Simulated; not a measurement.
**SnTe (CsCl type): optics runs under varied settings**

Which of these optics inputs for SnTe (CsCl type) end well? Each is run as it stands.

Computed with an electronic-structure code (plane waves, PAW; the settings change from run to run, as each input shows, unless a step's input says otherwise).

### 1 Starting point

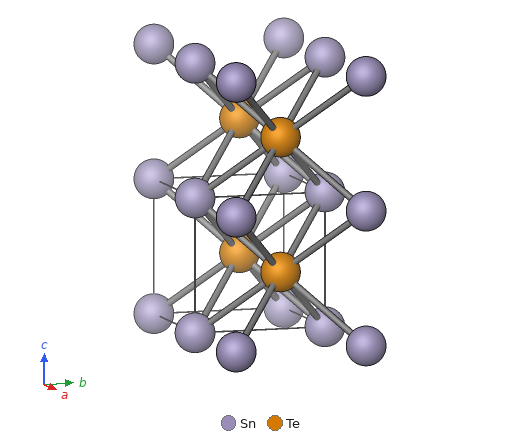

The starting structure, seen slightly off an axis (tin purple, tellurium orange). 2×1×2 cells are drawn. Atoms on the faces are drawn again on the opposite ones.

Structure file:

```cif
data_structure
_symmetry_space_group_name_H-M 'P 1'
_symmetry_Int_Tables_number 1
_cell_length_a 3.8918
_cell_length_b 3.8918
_cell_length_c 3.8918
_cell_angle_alpha 90.000
_cell_angle_beta 90.000
_cell_angle_gamma 90.000
_cell_volume 58.95
loop_
_atom_site_label
_atom_site_type_symbol
_atom_site_fract_x
_atom_site_fract_y
_atom_site_fract_z
_atom_site_occupancy
Sn1 Sn 0.00000 0.00000 0.00000 1
Te1 Te 0.50000 0.50000 0.50000 1
```

Cell and atoms come from an earlier r2SCAN relaxation. No run includes spin-orbit coupling, which matters for Sn, Te.

For scale, an earlier run with the standard settings (PBE, 6×6×6, gaussian width 0.1 eV, scissors 0 eV) gave tallest peak of ε₂: 42.0 at 2.50 eV.

### 2 Try 1

input.yaml

```yaml
crystal:
  lattice:
    - [3.8918236295, 0.0, 0.0]
    - [0.0, 3.8918236295, 0.0]
    - [0.0, 0.0, 3.8918236295]
  atoms:
    - { symbol: Sn, position: [0.0, 0.0, 0.0] }
    - { symbol: Te, position: [0.5, 0.5, 0.5] }
kpoints:
  mp_grid: { grid: [6, 6, 6] }
hamiltonian:
  xc: pbe
scf:
  occupations: { method: fermi_dirac, width: 0.02 }
output:
  optics:
    e_range: [0, 20]
    de: 0.05
    sigma: 0.03
    scissors: 0
    scheme: fermi_dirac
    drude_damping: 0.02
    bands: { spectra_wanted_up_to: 20 }
    eta: 0.1
```

Launch:

```
$ dft run input.yaml --threads 4 --pin off --max-ram 3686MiB --backend cpu --events-out ev --progress --plain --runs-dir out
```

Log:

```text
Error: YAML parse error: error: line 24 column 5: unknown field `eta`, expected one of e_range, de, sigma, scheme, scissors, drude_damping, nscf_kmesh, kdotp_interpolation, bands, direct_gap_floor, off_mesh_gap_check, smearing_carriers
  --> <input>:24:5
   |
22 |     drude_damping: 0.02
23 |     bands: { spectra_wanted_up_to: 20 }
24 |     eta: 0.1
   |     ^ unknown field `eta`, expected one of e_range, de, sigma, scheme, scissors, drude_damping, nscf_kmesh, kdotp_interpolation, bands, direct_gap_floor, off_mesh_gap_check, smearing_carriers
25 | checkpoint: { write: ck, compress: false, write_wavefunctions: false,…
   |
```

Run time: 0.08 s. Hardware: 4 threads of Intel Xeon at 2.50GHz (Skylake/Cascade Lake), shared host; peak memory 0.027 GiB.

What is wrong: The program refused the input. Optics has no key eta. Fix: remove it; the width is sigma.

### 3 Try 2

input.yaml, as its differences from that of step 2:

```diff
@@ -11,3 +11,3 @@
 hamiltonian:
-  xc: pbe
+  xc: r2scan
 scf:
@@ -16,9 +16,8 @@
   optics:
-    e_range: [0, 20]
-    de: 0.05
+    e_range: [12, 0]
+    de: 0.2
     sigma: 0.03
     scissors: 0
-    scheme: fermi_dirac
-    drude_damping: 0.02
-    bands: { spectra_wanted_up_to: 20 }
-    eta: 0.1
+    scheme: gaussian
+    drude_damping: 0.2
+    bands: scf
```

Launch:

```
$ dft run input.yaml --threads 4 --pin off --max-ram 3686MiB --backend cpu --events-out ev --progress --plain --runs-dir out
```

Log:

```text
Error: invalid value for `output.optics.e_range`: [12, 0] eV must be finite with min < max
```

Wall time 0.39 s (4 threads of Intel Xeon at 2.50GHz (Skylake/Cascade Lake), shared host); peak memory 0.1 GiB.

**Diagnosis.** Refused before any calculation. The photon range runs backwards. To mend it, put the lower energy first.

### 4 How the runs ended

```tsv
try	settings	ended	fault	time
1	PBE, 6×6×6, fermi-dirac width 0.03 eV, scissors 0 eV	refused	optics has no key eta	0.08 s
2	r2SCAN, 6×6×6, gaussian width 0.03 eV, scissors 0 eV	refused	the photon range runs backwards	0.39 s
```

**Reading.** 2 refused. No run passed without a fault or warning, so no result is quoted.
